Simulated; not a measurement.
```yaml
crystal:
  lattice:
    - [6.85662, 0.00000, 0.00000]
    - [-3.42831, 5.93801, 0.00000]
    - [0.00000, 0.00000, 5.78439]
  atoms:
    - { symbol: Rb, position: [0.33333, 0.66667, 0.00000] }
    - { symbol: Rb, position: [0.66667, 0.33333, 0.00000] }
    - { symbol: Rb, position: [0.50000, 0.00000, 0.50000] }
    - { symbol: Rb, position: [0.50000, 0.50000, 0.50000] }
    - { symbol: Rb, position: [0.00000, 0.50000, 0.50000] }
    - { symbol: Zn, position: [0.00000, 0.00000, 0.00000] }
```

Space group P6/mmm; a generated structure, not necessarily the stable one; computed pressure about 5 GPa in this cell.

Computed with an electronic-structure code Kohn-Sham DFT of a periodic cell, r2SCAN with D3(BJ), spin-orbit coupling, built-in PAW.

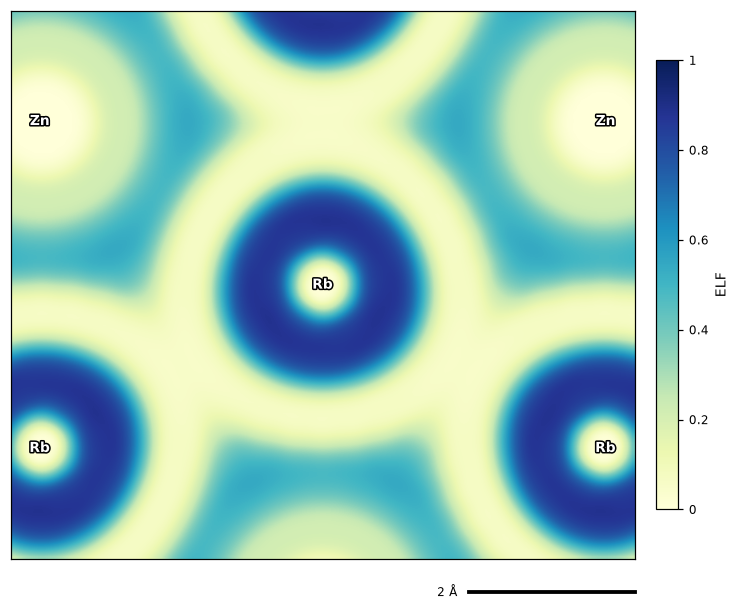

Rb5Zn. ELF on the (001) plane of the conventional cell.

**Interpret the plot.**

- The plane passes through Rb and Zn nuclei.
- Rb–Zn (3.96 Å): the ELF is about 0.25 at the midpoint; no localised pair shows between them.
- The features right at Rb lie inside the PAW spheres, where the map follows smoothed inner orbitals and isn't to be read closely.

Time and hardware: the run behind this (6 atoms in its input) took 89 s of wall time on 2 threads of Arm Neoverse V1. The host was shared with other jobs. The program was a development build.
